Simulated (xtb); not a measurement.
Run report: C2H6GeN, geometry relaxation (part 1 of 4)

- system: C2H6GeN, multiplicity 2
- method: GFN1-xTB (xtb 6.7.1)

The geometry comes from this level: GFN2-xTB.

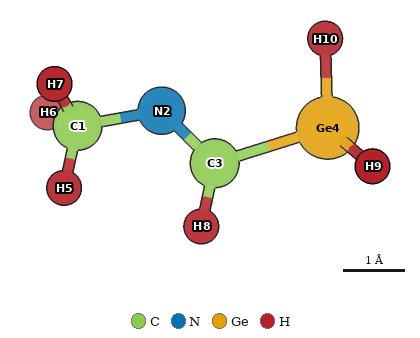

**Figure 1.** The structure as given in the input (ball-and-stick view, seen on its broad side; atoms are numbered from 1 in the order of the input). Sticks mark near contacts. Bond lengths as drawn: C–Ge 1.98 Å, C–H 1.09 to 1.10 Å, C–N 1.25 to 1.43 Å and Ge–H 1.54 to 1.56 Å.

Input file (struc.xyz):
```
10

C     -0.59702     0.25233    -1.66550
N      0.19581    -0.16849    -0.55416
C     -0.23868    -0.23369     0.61676
Ge     1.05641    -0.80727     2.00439
H     -1.62214     0.53342    -1.38798
H     -0.62120    -0.56194    -2.39176
H     -0.09947     1.10133    -2.13697
H     -1.28221    -0.02455     0.88839
H      0.80536     0.19701     3.17065
H      2.40314    -0.28816     1.45618
```

Hardware: 1 thread of Intel Xeon (Granite Rapids), 64 GiB of memory available, shared host.

Run as:
```bash
xtb struc.xyz --ohess vtight --chrg 0 -u 1 --gfn1 -P 1 > run.log 2> xtb.err
```

Output:
```
* xtb version 6.7.1
   ID    Z sym.   atoms
    1    6 C      1, 3
    2    7 N      2
    3   32 Ge     4
    4    1 H      5-10

           -------------------------------------------------
          |                Calculation Setup                |
           -------------------------------------------------

          program call               : xtb struc.xyz --ohess vtight --chrg 0 -u 1 --gfn1 -P 1
          coordinate file            : struc.xyz
          omp threads                :                     1

########################################################################
[WARNING] Please study the warnings concerning your input carefully
-1- prog_main_parseArguments: The use of '--gfn1' is discouraged, please use '--gfn 1' next time
########################################################################

           -------------------------------------------------
          |                 G F N 1 - x T B                 |
           -------------------------------------------------

      * Hamiltonian:
        H0-scaling (s, p, d)           1.850000    2.250000    2.000000
        zeta-weighting                 0.000000
      * Dispersion:
        s8                             2.400000
        a1                             0.630000
        a2                             5.000000
        s9                             0.000000
      * Repulsion:
        kExp                           1.500000
        rExp                           1.000000
      * Coulomb:
        alpha                          2.000000
        third order                    atomic
        anisotropic                    false
      * Halogen bond correction:
        rad-scale                      1.300000
        damping                        0.440000

          ...................................................
          :                      SETUP                      :
          :.................................................:
          :  # basis functions                  34          :
          :  # atomic orbitals                  33          :
          :  # shells                           21          :
          :  # electrons                        23          :
          :  # halogen bonds                     0          :
          :  max. iterations                   250          :
          :  Hamiltonian                  GFN1-xTB          :
          :  restarted?                      false          :
          :  GBSA solvation                  false          :
          :  PC potential                    false          :
          :  electronic temp.          300.0000000     K    :
          :  accuracy                    1.0000000          :
          :  -> integral cutoff          0.2500000E+02      :
          :  -> integral neglect         0.1000000E-07      :
          :  -> SCF convergence          0.1000000E-05 Eh   :
          :  -> wf. convergence          0.2000000E-04 e    :
          :  Broyden damping             0.4000000          :
          :  net charge                          0          :
          :  unpaired electrons                  1          :
          ...................................................

 iter      E             dE          RMSdq      gap      omega  full diag
   1    -12.2773067 -0.122773E+02  0.665E+00    3.44       0.0  T
   2    -12.3412617 -0.639551E-01  0.414E+00    2.23       1.0  T
   3    -12.2957321  0.455296E-01  0.188E+00    2.64       1.0  T
   4    -12.3443814 -0.486493E-01  0.764E-01    2.13       1.0  T
   5    -12.3551540 -0.107726E-01  0.128E-01    2.40       1.0  T
   6    -12.3552964 -0.142367E-03  0.630E-02    2.42       1.0  T
   7    -12.3553333 -0.369368E-04  0.209E-02    2.43       1.5  T
   8    -12.3553339 -0.603207E-06  0.404E-03    2.43       7.8  T
   9    -12.3553340 -0.504743E-07  0.219E-03    2.44      14.5  T
  10    -12.3553341 -0.874324E-07  0.201E-04    2.44     157.6  T
  11    -12.3553341 -0.975277E-09  0.202E-05    2.44    1567.9  T
  12    -12.3553341 -0.382450E-11  0.393E-06    2.44    8049.3  T

   *** convergence criteria satisfied after 12 iterations ***

         #    Occupation            Energy/Eh            Energy/eV
      -------------------------------------------------------------
         1        2.0000           -0.7689691             -20.9247
       ...           ...                  ...                  ...
         6        2.0000           -0.5531401             -15.0517
         7        2.0000           -0.5404524             -14.7065
         8        2.0000           -0.4758381             -12.9482
         9        2.0000           -0.4675555             -12.7228
        10        2.0000           -0.4640378             -12.6271
        11        2.0000           -0.4189303             -11.3997
        12        1.0000           -0.3692904             -10.0489 (HOMO)
        13                         -0.2797941              -7.6136 (LUMO)
        14                         -0.2247146              -6.1148
        15                         -0.2063751              -5.6158
        16                         -0.1774197              -4.8278
        17                         -0.1619689              -4.4074
       ...                                ...                  ...
        33                          0.6377850              17.3550
      -------------------------------------------------------------
                  HL-Gap            0.0894963 Eh            2.4353 eV
             Fermi-level           -0.3593263 Eh           -9.7778 eV

 SCC (total)                   0 d,  0 h,  0 min,  0.006 sec
 SCC setup                      ...        0 min,  0.000 sec (  1.020%)
 Dispersion                     ...        0 min,  0.000 sec (  0.434%)
 classical contributions        ...        0 min,  0.000 sec (  0.191%)
 integral evaluation            ...        0 min,  0.001 sec ( 23.497%)
 iterations                     ...        0 min,  0.002 sec ( 31.076%)
 molecular gradient             ...        0 min,  0.002 sec ( 42.119%)
 printout                       ...        0 min,  0.000 sec (  1.561%)

         :::::::::::::::::::::::::::::::::::::::::::::::::::::
         ::                     SUMMARY                     ::
         :::::::::::::::::::::::::::::::::::::::::::::::::::::
         :: total energy             -12.219420756788 Eh    ::
         :: gradient norm              0.041043683266 Eh/a0 ::
         :: HOMO-LUMO gap              2.435318944693 eV    ::
         ::.................................................::
         :: SCC energy               -12.355334088606 Eh    ::
         :: -> electrostatic           0.023180225862 Eh    ::
         :: repulsion energy           0.138853304132 Eh    ::
         :: dispersion energy         -0.002939972313 Eh    ::
         :: halogen bond corr.         0.000000000000 Eh    ::
         :: add. restraining           0.000000000000 Eh    ::
         :: total charge              -0.000000000000 e     ::
         :::::::::::::::::::::::::::::::::::::::::::::::::::::

      -----------------------------------------------------------
     |                   =====================                   |
     |                        A N C O P T                        |
     |                   =====================                   |
     |               Approximate Normal Coordinate               |
     |                Rational Function Optimizer                |
      -----------------------------------------------------------
      -----------------------------------------------------------
     |                   =====================                   |
     |                        A N C O P T                        |
     |                   =====================                   |
     |               Approximate Normal Coordinate               |
     |                Rational Function Optimizer                |
      -----------------------------------------------------------

          ...................................................
          :                      SETUP                      :
          :.................................................:
          :   optimization level         verytight          :
          :   max. optcycles                   200          :
          :   ANC micro-cycles                  20          :
          :   degrees of freedom                24          :
          :.................................................:
          :   RF solver                   davidson          :
          :   write xtbopt.log                true          :
          :   linear?                        false          :
          :   energy convergence         0.1000000E-06 Eh   :
          :   grad. convergence          0.2000000E-03 Eh/α :
          :   maxmium RF displ.          1.0000000          :
          :   Hlow (freq-cutoff)         0.1000000E-01      :
          :   Hmax (freq-cutoff)         5.0000000          :
          :   S6 in model hess.         20.0000000          :
          ...................................................

generating ANC from exact Hessian ...
Using Lindh-Hessian (1995)
 Shifting diagonal of input Hessian by    8.7858650980593908E-003
 Lowest  eigenvalues of input Hessian
    0.000000    0.000000    0.000000    0.000000    0.000000    0.000000
    0.010000    0.011135    0.012496    0.015336    0.019063    0.021251
    0.027425    0.047607    0.073329    0.092892    0.124458    0.131484
 Highest eigenvalues
    0.484201    0.962862    1.114222    1.135913    1.343489    2.033504

........................................................................
.............................. CYCLE    1 ..............................
........................................................................

 iter      E             dE          RMSdq      gap      omega  full diag
   1    -12.3553341 -0.123553E+02  0.123E-06    2.44       0.0  T
   2    -12.3553341  0.532907E-14  0.549E-07    2.44   57648.7  T
   3    -12.3553341 -0.142109E-13  0.301E-07    2.44  100000.0  T
     SCC iter.                  ...        0 min,  0.001 sec
     gradient                   ...        0 min,  0.002 sec
 * total energy  :   -12.2194208 Eh     change       -0.1296740E-12 Eh
   gradient norm :     0.0410435 Eh/α   predicted     0.0000000E+00 (-100.00%)
   displ. norm   :     0.2788162 α      lambda       -0.4296970E-02
   maximum displ.:     0.1584500 α      in ANC's #6, #4, #5, ...

........................................................................
.............................. CYCLE    2 ..............................
........................................................................

 iter      E             dE          RMSdq      gap      omega  full diag
   1    -12.3547729 -0.123548E+02  0.186E-01    2.03       0.0  T
   2    -12.3550596 -0.286698E-03  0.158E-01    2.11       1.0  T
   3    -12.3553285 -0.268902E-03  0.643E-02    2.08       1.0  T
   4    -12.3553307 -0.226228E-05  0.136E-02    2.08       2.3  T
   5    -12.3553311 -0.315057E-06  0.466E-03    2.07       6.8  T
   6    -12.3553311 -0.524168E-07  0.150E-03    2.07      21.1  T
   7    -12.3553311 -0.351824E-08  0.376E-04    2.07      84.1  T
   8    -12.3553311 -0.153907E-08  0.461E-05    2.07     685.4  T
   9    -12.3553311 -0.118341E-10  0.694E-06    2.07    4557.6  T
     SCC iter.                  ...        0 min,  0.001 sec
     gradient                   ...        0 min,  0.002 sec
 * total energy  :   -12.2212348 Eh     change       -0.1814012E-02 Eh
   gradient norm :     0.0216737 Eh/α   predicted    -0.2315502E-02 (  27.65%)
   displ. norm   :     0.2443303 α      lambda       -0.2603922E-02
   maximum displ.:     0.1412234 α      in ANC's #6, #2, #7, ...

........................................................................
.............................. CYCLE    3 ..............................
........................................................................

 iter      E             dE          RMSdq      gap      omega  full diag
   1    -12.3554044 -0.123554E+02  0.865E-02    2.09       0.0  T
   2    -12.3554948 -0.904008E-04  0.875E-02    2.13       1.0  T
   3    -12.3555927 -0.979933E-04  0.394E-02    2.12       1.0  T
   4    -12.3555943 -0.159012E-05  0.105E-02    2.11       3.0  T
   5    -12.3555947 -0.344778E-06  0.244E-03    2.11      13.0  T
   6    -12.3555947 -0.290880E-07  0.708E-04    2.11      44.7  T
   7    -12.3555947 -0.140497E-08  0.846E-05    2.11     373.9  T
   8    -12.3555947 -0.614868E-10  0.130E-05    2.11    2425.8  T
     SCC iter.                  ...        0 min,  0.001 sec
     gradient                   ...        0 min,  0.002 sec
 * total energy  :   -12.2223198 Eh     change       -0.1085024E-02 Eh
   gradient norm :     0.0092025 Eh/α   predicted    -0.1379684E-02 (  27.16%)
   displ. norm   :     0.1159238 α      lambda       -0.4296557E-03
   maximum displ.:     0.0705865 α      in ANC's #1, #2, #6, ...

........................................................................
.............................. CYCLE    4 ..............................
........................................................................

 iter      E             dE          RMSdq      gap      omega  full diag
   1    -12.3554763 -0.123555E+02  0.342E-02    2.12       0.0  T
   2    -12.3554782 -0.188917E-05  0.175E-02    2.12       1.8  T
   3    -12.3554780  0.253941E-06  0.439E-03    2.12       7.2  T
   4    -12.3554784 -0.409353E-06  0.236E-03    2.12      13.4  T
   5    -12.3554785 -0.948821E-07  0.665E-04    2.12      47.5  T
   6    -12.3554785 -0.101364E-08  0.275E-04    2.12     115.0  T
   7    -12.3554785  0.239808E-12  0.883E-05    2.12     358.2  T
   8    -12.3554785 -0.146247E-10  0.502E-06    2.12    6298.4  T
     SCC iter.                  ...        0 min,  0.001 sec
     gradient                   ...        0 min,  0.002 sec
 * total energy  :   -12.2225981 Eh     change       -0.2782952E-03 Eh
   gradient norm :     0.0028530 Eh/α   predicted    -0.2177133E-03 ( -21.77%)
   displ. norm   :     0.1087998 α      lambda       -0.1261434E-03
   maximum displ.:     0.0716921 α      in ANC's #2, #1, #7, ...

........................................................................
.............................. CYCLE    5 ..............................
........................................................................

 iter      E             dE          RMSdq      gap      omega  full diag
   1    -12.3554696 -0.123555E+02  0.173E-02    2.12       0.0  T
   2    -12.3554715 -0.192361E-05  0.106E-02    2.13       3.0  T
   3    -12.3554729 -0.143218E-05  0.509E-03    2.12       6.2  T
   4    -12.3554731 -0.148757E-06  0.165E-03    2.12      19.1  T
   5    -12.3554731 -0.960111E-08  0.384E-04    2.12      82.2  T
   6    -12.3554731 -0.915589E-09  0.206E-04    2.12     153.5  T
   7    -12.3554731 -0.612062E-10  0.501E-05    2.12     631.1  T
   8    -12.3554731 -0.293650E-10  0.692E-06    2.12    4570.4  T
     SCC iter.                  ...        0 min,  0.001 sec
     gradient                   ...        0 min,  0.002 sec
 * total energy  :   -12.2226771 Eh     change       -0.7899194E-04 Eh
   gradient norm :     0.0026591 Eh/α   predicted    -0.6381721E-04 ( -19.21%)
   displ. norm   :     0.0525876 α      lambda       -0.2892043E-04
   maximum displ.:     0.0326442 α      in ANC's #2, #1, #3, ...

........................................................................
.............................. CYCLE    6 ..............................
........................................................................
```

Run time: the xtb run behind this (10 atoms in its input) took 0.49 s on one thread of Intel Xeon 6975P-C (Granite Rapids). The machine was shared, so the time is rough.
